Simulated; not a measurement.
# Structure of LuAs

LuAs in the cubic space group F4̄3m; a = 6.194 Å. This is the relaxed structure, by LDA.

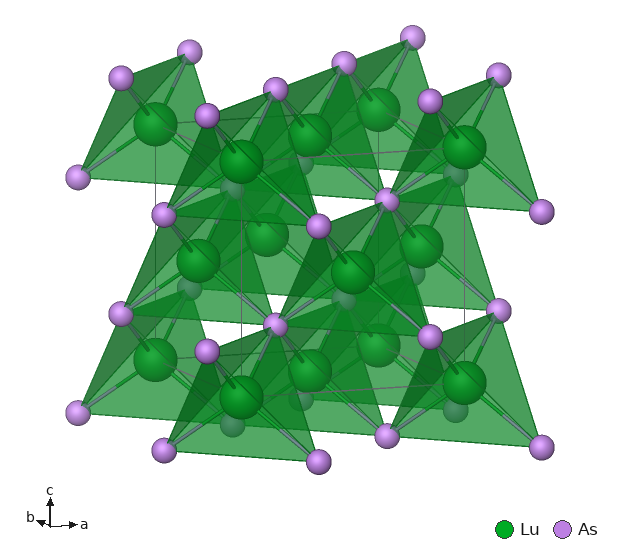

The Lu atoms sit inside the shaded polyhedra. The frame is the conventional cell. Atoms beyond the cell are drawn where they complete the neighbours of those inside.

Around each Lu lie four As, at the corners of a regular tetrahedron, 2.68 Å away. The LuAs₄ tetrahedra share corners with one another. Each As is bound to four Lu. Taken together, the bonds run through the whole crystal in three dimensions.

The conventional cell holds 4 formula units in 237.7 Å³, which makes a density of 6.98 g/cm³. This arrangement was built for the calculation; it isn't taken from a measured crystal.

Cost of the run (cell relaxation, LDA, LuAs, 2 atoms, k-mesh 8×8×8, cutoff 420 eV): 3.6 s of wall time on 1 × NVIDIA GB200 (shared by up to 2 runs) with 16 threads of Arm Neoverse V2, shared host.
